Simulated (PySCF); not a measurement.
## Two runs on C4H8OSi

System: C4H8OSi.
Method of run A: GIAO PBE0/6-31G* NMR shielding, non-relativistic, gas phase (PySCF 2.14.0).

The geometry comes from this level: PBE0-D3(BJ)/def2-SVP. Text and figures count atoms from 1; the logs count them from 0 in places.

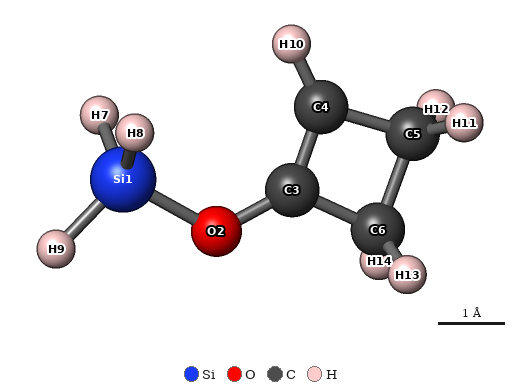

Fig. 1: The structure as given in the input (ball-and-stick view, seen at a tilt; atoms are numbered from 1 in the order of the input).

## Input file, run A
```
{"job": {"kind": "nmr", "xc": "PBE0", "basis": "6-31G*", "pop": true}, "charge": 0, "multiplicity": 1}
Si     2.393774    -0.136215     0.452247
O      0.915556     0.656385     0.271645
C     -0.258679     0.018997     0.206026
C     -0.681786    -1.258548     0.265185
C     -2.128393    -0.849849     0.085940
C     -1.618574     0.622697     0.020272
H      2.610134    -1.073205    -0.689192
H      2.409467    -0.901856     1.733244
H      3.420632     0.936550     0.461646
H     -0.191708    -2.226078     0.391498
H     -2.796968    -1.059307     0.937499
H     -2.616213    -1.201170    -0.838662
H     -1.962070     1.276844     0.837794
H     -1.781845     1.135548    -0.941353
```

The first line tells a small driver script what to run in PySCF; the rest is the geometry in Å.

Command:
```bash
OMP_NUM_THREADS=1 python <driver script> task.json out
```

Hardware: 1 CPU thread, shared host.

## Output (run A)
```
coarse grid: 12016 points
cycle   1  E = -521.4929814540  dE =  7.552e-01  |g| = 5.913e-01  |ddm| = 3.422e+00
cycle   2  E = -521.4297638542  dE =  6.322e-02  |g| = 8.286e-01  |ddm| = 1.218e+00
cycle   3  E = -521.5639174836  dE = -1.342e-01  |g| = 1.102e-01  |ddm| = 7.605e-01
cycle   4  E = -521.5661311294  dE = -2.214e-03  |g| = 4.602e-02  |ddm| = 1.361e-01
cycle   5  E = -521.5666210430  dE = -4.899e-04  |g| = 1.460e-02  |ddm| = 5.155e-02
cycle   6  E = -521.5666738287  dE = -5.279e-05  |g| = 2.586e-03  |ddm| = 1.530e-02
cycle   7  E = -521.5666754310  dE = -1.602e-06  |g| = 1.960e-04  |ddm| = 2.576e-03
final grid: 110944 points
cycle   8  E = -521.5072293542  dE = -1.282e-05  |g| = 8.594e-03  |ddm| = 1.965e-02
cycle   9  E = -521.5072096027  dE =  1.975e-05  |g| = 1.307e-02  |ddm| = 1.825e-02
cycle  10  E = -521.5072457244  dE = -3.612e-05  |g| = 1.599e-03  |ddm| = 1.144e-02
cycle  11  E = -521.5072463294  dE = -6.050e-07  |g| = 2.305e-04  |ddm| = 1.652e-03
cycle  12  E = -521.5072463395  dE = -1.010e-08  |g| = 1.077e-04  |ddm| = 2.689e-04
cycle  13  E = -521.5072463423  dE = -2.805e-09  |g| = 1.858e-05  |ddm| = 1.112e-04
cycle  14  E = -521.5072463424  dE = -8.242e-11  |g| = 2.703e-06  |ddm| = 2.439e-05
converged SCF energy = -521.5072463424

GIAO shielding tensors (ppm)
atom      isotropic    diamagn.    paramagn.     s11        s22        s33       span
  0 Si     421.260     880.743    -459.483    383.452    390.027    490.300    106.849
  1 O      232.701     393.034    -160.333    143.254    250.716    304.134    160.881
  2 C       50.894     246.355    -195.461    -37.140     73.285    116.536    153.676
  3 C       98.372     258.853    -160.481     26.370    123.299    145.448    119.078
  4 C      173.371     252.795     -79.424    158.275    175.803    186.035     27.759
  5 C      161.522     253.498     -91.976    147.905    161.080    175.581     27.676
  6 H       26.621      29.456      -2.835     23.558     25.214     31.091      7.533
  7 H       26.616      29.086      -2.470     23.548     25.191     31.108      7.560
  8 H       26.866      28.715      -1.849     23.680     25.278     31.641      7.961
  9 H       27.410      31.637      -4.227     24.748     26.006     31.475      6.728
 10 H       30.049      29.410       0.640     26.744     27.626     35.778      9.034
 11 H       30.046      29.724       0.322     26.747     27.629     35.763      9.016
 12 H       29.582      30.210      -0.628     26.551     27.807     34.388      7.837
 13 H       29.584      30.530      -0.946     26.564     27.805     34.382      7.818
```

The input of run B differs as follows (lines with − go, lines with + come):
```diff
-"basis": "6-31G*"
+"basis": "pcSseg-0"
```

Predict how the results change.

The total energy of run B is 547.2 kcal/mol higher, which measures the change of settings and not a stability. The HOMO goes from −6.20 to −6.52 eV. The LUMO goes from 0.46 to 0.52 eV. The dipole moment goes from 0.66 to 1.00 D. Of all shieldings, the largest change is that of C3, by −22.0 ppm. The number of SCF iterations is the same. The basis functions go from 104 to 74.

## Output (run B)
```
coarse grid: 12016 points
cycle   1  E = -520.5771433412  dE =  7.405e-01  |g| = 5.458e-01  |ddm| = 3.784e+00
cycle   2  E = -520.5155553266  dE =  6.159e-02  |g| = 8.104e-01  |ddm| = 1.512e+00
cycle   3  E = -520.6352836534  dE = -1.197e-01  |g| = 9.885e-02  |ddm| = 9.352e-01
cycle   4  E = -520.6371605085  dE = -1.877e-03  |g| = 4.449e-02  |ddm| = 1.600e-01
cycle   5  E = -520.6376303282  dE = -4.698e-04  |g| = 1.345e-02  |ddm| = 6.266e-02
cycle   6  E = -520.6376766002  dE = -4.627e-05  |g| = 1.832e-03  |ddm| = 1.780e-02
cycle   7  E = -520.6376774774  dE = -8.771e-07  |g| = 3.556e-04  |ddm| = 2.709e-03
final grid: 110944 points
cycle   8  E = -520.6352230840  dE = -1.778e-05  |g| = 4.669e-03  |ddm| = 2.564e-02
cycle   9  E = -520.6352195855  dE =  3.499e-06  |g| = 6.278e-03  |ddm| = 1.131e-02
cycle  10  E = -520.6352280130  dE = -8.427e-06  |g| = 1.096e-03  |ddm| = 7.048e-03
cycle  11  E = -520.6352282730  dE = -2.600e-07  |g| = 1.288e-04  |ddm| = 1.347e-03
cycle  12  E = -520.6352282751  dE = -2.135e-09  |g| = 9.363e-05  |ddm| = 2.525e-04
cycle  13  E = -520.6352282773  dE = -2.194e-09  |g| = 1.096e-05  |ddm| = 1.224e-04
cycle  14  E = -520.6352282773  dE = -3.229e-11  |g| = 2.867e-06  |ddm| = 1.898e-05
converged SCF energy = -520.6352282773

GIAO shielding tensors (ppm)
atom      isotropic    diamagn.    paramagn.     s11        s22        s33       span
  0 Si     405.608     877.438    -471.830    347.299    352.698    516.828    169.530
  1 O      243.256     402.217    -158.962     99.435    268.094    362.238    262.803
  2 C       28.920     248.235    -219.315    -74.668     50.920    110.508    185.176
  3 C       82.693     258.861    -176.168     -3.202    108.412    142.867    146.069
  4 C      171.695     257.499     -85.804    154.667    176.171    184.246     29.579
  5 C      157.049     247.530     -90.481    141.677    154.076    175.394     33.716
  6 H       27.476      28.752      -1.276     23.802     26.186     32.440      8.638
  7 H       27.464      28.663      -1.199     23.778     26.154     32.459      8.681
  8 H       27.573      28.724      -1.152     23.575     26.188     32.956      9.381
  9 H       28.502      30.689      -2.187     25.902     26.173     33.432      7.530
 10 H       30.740      31.165      -0.425     27.064     28.064     37.093     10.029
 11 H       30.739      30.778      -0.039     27.070     28.068     37.078     10.008
 12 H       30.033      29.863       0.171     26.273     28.306     35.520      9.247
 13 H       30.043      29.322       0.721     26.291     28.317     35.521      9.230
```

## The two runs side by side

| quantity | run A | run B |
| --- | --- | --- |
| outcome | converged | converged |
| total energy (hartree) | −521.507246 | −520.635228 |
| HOMO (eV) | −6.20 | −6.52 |
| LUMO (eV) | 0.46 | 0.52 |
| dipole moment (D) | 0.66 | 1.00 |
| shielding of Si1 (ppm) | 421.3 | 405.6 |
| shielding of O2 (ppm) | 232.7 | 243.3 |
| shielding of C3 (ppm) | 50.9 | 28.9 |
| shielding of C4 (ppm) | 98.4 | 82.7 |
| shielding of C5 (ppm) | 173.4 | 171.7 |
| shielding of C6 (ppm) | 161.5 | 157.0 |
| shielding of H10 (ppm) | 27.4 | 28.5 |
| SCF iterations | 14 | 14 |
| basis functions | 104 | 74 |
| wall time (shared host) | 15 s | 10 s |

Hardware for the timed runs behind this: one thread of Arm Neoverse N1. The machines were shared with other jobs.
